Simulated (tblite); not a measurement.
# IPEA1-xTB run of C2H4BClO (SMILES ClC1CBO1)

What is the vertical ionisation energy of C2H4BClO at IPEA1-xTB? The job is set up through an ASE script.

The results are computed with tblite 0.8.0.

29 further runs of the same task are left out: 29 set aside as unsound or not needed.

### 1 The system as given

C2H4BClO has 9 atoms, charge 0, and is taken as a singlet. As SMILES, `ClC1CBO1`. The coordinates come from a GFN2-xTB relaxation.

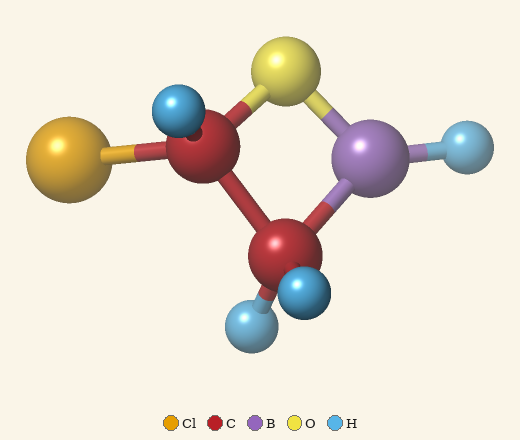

The structure, seen from a chosen angle (chlorine amber, carbon red, boron purple, oxygen yellow, hydrogen blue).

### 2 Energy and gradient at IPEA1-xTB

Contents of geom.xyz:

```xyz
9

Cl    -1.944670    -0.960190     0.921250
C     -0.876710     0.132910     0.022600
C      0.549920     0.260840     0.570610
B      0.854780    -0.331870    -0.873940
O     -0.463010    -0.438130    -1.199250
H     -1.431090     1.060240    -0.141850
H      0.729110    -0.384170     1.426640
H      0.835590     1.274200     0.838580
H      1.746090    -0.613840    -1.564640
```

Contents of calc.py:

```python
import json
import numpy as np
from ase.io import read
from tblite.ase import TBLite
from ase.units import kJ, mol as mol_
from ase.units import Debye

atoms = read("geom.xyz")
start = atoms.get_positions()

atoms.calc = TBLite(method="IPEA1-xTB", accuracy=0.1, spin_polarization=1.0)
print(f"Potential energy: {atoms.get_potential_energy() / (kJ / mol_):.6f} kJ/mol")
print(f"Dipole: {np.linalg.norm(atoms.get_dipole_moment()) / Debye:.4f} D")
print("Charges:", np.round(atoms.get_charges(), 4))
print("Forces (eV/angstrom):")
for a, F in zip(atoms, atoms.get_forces()):
    print(f"{a.symbol:<2} {F[0]:11.6f} {F[1]:11.6f} {F[2]:11.6f}")
json.dump(dict(energy=atoms.get_potential_energy(), forces=atoms.get_forces().tolist(), dipole=atoms.get_dipole_moment().tolist(), charges=atoms.get_charges().tolist(),
               symbols=atoms.get_chemical_symbols(), start=start.tolist(), final=atoms.positions.tolist()), open("results.json", "w"))
```

Command:

```bash
$ python calc.py
```

Log:

```text
------------------------------------------------------------
  cycle        total energy    energy error   density error
------------------------------------------------------------
      1     -17.60080516872  -1.7777044E+01   3.5868507E-01
      2     -17.68334186423  -8.2536696E-02   2.3000018E-01
      3     -17.67312110212   1.0220762E-02   1.5079258E-01
      4     -17.79105538917  -1.1793429E-01   1.3640560E-02
      5     -17.79303092293  -1.9755338E-03   2.2353050E-03
      6     -17.79306428310  -3.3360173E-05   1.3123307E-03
      7     -17.79307057641  -6.2933127E-06   3.7984265E-04
      8     -17.79307121722  -6.4080227E-07   1.7262455E-04
      9     -17.79307126771  -5.0492325E-08   9.6678858E-06
     10     -17.79307126837  -6.5807981E-10   2.6440648E-06
     11     -17.79307126842  -5.6655125E-11   4.8406300E-07
------------------------------------------------------------

 total:                                   0.023 sec
Potential energy: -46715.702188 kJ/mol
Dipole: 2.8768 D
Charges: [-0.128   0.1377 -0.0709  0.0402 -0.1973  0.087   0.0641  0.0595  0.0078]
Forces (eV/angstrom):
Cl    0.703158    0.527490   -0.670174
C    -1.448861    0.308642    0.913404
C     0.163567   -0.029168    0.303629
B    -0.568638   -0.205265   -0.383044
O     0.539493   -0.325478   -0.150173
H     0.042639   -0.274233    0.058529
H    -0.002204    0.027992    0.305685
H     0.021131    0.176294    0.202242
H     0.549715   -0.206273   -0.580100
```

It took 1.5 s on 1 thread of Intel Xeon at 2.50GHz (Skylake/Cascade Lake), shared host.

### 3 The doublet cation, same level

Contents of start.xyz:

```xyz
9

Cl    -1.944670    -0.960190     0.921250
C     -0.876710     0.132910     0.022600
C      0.549920     0.260840     0.570610
B      0.854780    -0.331870    -0.873940
O     -0.463010    -0.438130    -1.199250
H     -1.431090     1.060240    -0.141850
H      0.729110    -0.384170     1.426640
H      0.835590     1.274200     0.838580
H      1.746090    -0.613840    -1.564640
```

Contents of xtb_job.py:

```python
# IPEA1-xTB energy and gradient with ASE
import json
import numpy as np
from ase.io import read
from tblite.ase import TBLite
from ase.units import kcal, mol as mol_
from ase.units import Debye

molecule = read("start.xyz")
start = molecule.get_positions()

molecule.calc = TBLite(
    method="IPEA1-xTB",
    charge=1,
    multiplicity=2,
    accuracy=0.1,
    spin_polarization=1.0,
)
print(f"E: {molecule.get_potential_energy() / (kcal / mol_):.6f} kcal/mol")
print(f"Dipole: {np.linalg.norm(molecule.get_dipole_moment()) / Debye:.4f} D")
print("Charges:", np.round(molecule.get_charges(), 4))
print("Forces (eV/angstrom):")
for a, F in zip(molecule, molecule.get_forces()):
    print(f"{a.symbol:<2} {F[0]:11.6f} {F[1]:11.6f} {F[2]:11.6f}")
json.dump(dict(energy=molecule.get_potential_energy(), forces=molecule.get_forces().tolist(), dipole=molecule.get_dipole_moment().tolist(), charges=molecule.get_charges().tolist(),
               symbols=molecule.get_chemical_symbols(), start=start.tolist(), final=molecule.positions.tolist()), open("results.json", "w"))
```

Command:

```bash
$ python xtb_job.py
```

Log:

```text
------------------------------------------------------------
  cycle        total energy    energy error   density error
------------------------------------------------------------
      1     -16.99780818627  -1.7174047E+01   3.8128992E-01
      2     -17.02954243044  -3.1734244E-02   2.2347371E-01
      3     -17.08909480852  -5.9552378E-02   2.1201328E-01
      4     -17.18715759070  -9.8062782E-02   8.9607350E-02
      5     -17.22944886998  -4.2291279E-02   1.8271539E-02
      6     -17.23015598808  -7.0711810E-04   1.4086772E-02
      7     -17.23028013665  -1.2414857E-04   7.7085894E-03
      8     -17.23056124396  -2.8110730E-04   1.9912206E-03
      9     -17.23057914797  -1.7904013E-05   8.2219377E-04
     10     -17.23058060504  -1.4570746E-06   5.0575237E-04
     11     -17.23057904487   1.5601771E-06   8.2815070E-04
     12     -17.23058176906  -2.7241980E-06   1.0049199E-04
     13     -17.23058177891  -9.8493516E-09   8.0981592E-05
     14     -17.23058180556  -2.6651687E-08   4.6087716E-06
     15     -17.23058180490   6.6251715E-10   1.3503335E-05
     16     -17.23058180561  -7.0569683E-10   2.1898254E-06
     17     -17.23058180562  -1.5042190E-11   7.4727157E-07
------------------------------------------------------------

 total:                                   0.036 sec
E: -10812.353324 kcal/mol
Dipole: 2.2154 D
Charges: [ 0.2236  0.1692  0.0024  0.1411 -0.1391  0.1875  0.1395  0.139   0.1367]
Forces (eV/angstrom):
Cl    1.230682    0.933076   -0.830836
C    -0.931689   -0.768951    0.247568
C    -0.153916    0.809020    2.076072
B    -2.468796   -0.462990   -0.963392
O     0.843823   -0.242340   -0.554054
H     0.161228   -0.128424    0.115988
H     0.272050   -0.134643    0.175705
H     0.220669    0.168859    0.044709
H     0.825948   -0.173607   -0.311759
```

Wall time 1.6 s (1 thread of Intel Xeon at 2.50GHz (Skylake/Cascade Lake), shared host).

### 4 Outcome

At IPEA1-xTB:

| quantity | value |
| --- | --- |
| singlet C2H4BClO: total energy | -17.79307 Eh |
| singlet C2H4BClO: dipole moment | 2.88 D |
| singlet C2H4BClO: largest force on an atom | 1.740 eV/Å |
| doublet cation: total energy | -17.23058 Eh |
| doublet cation: largest force on an atom | 2.690 eV/Å |
| vertical ionisation energy (to the doublet cation) | 15.306 eV |

**Reading.** The vertical ionisation energy comes to 15.31 eV (1477 kJ/mol). The largest force (singlet C2H4BClO) is 1.74 eV/Å: the shape isn't a stationary point for this species at this level. xTB total energies overstate such differences by several eV unless an empirical shift is taken off; none is applied here. Mulliken charges (singlet C2H4BClO) run from -0.20 on O5 to +0.14 on C2. Mulliken charges (doublet cation) run from -0.14 on O5 to +0.22 on Cl1.
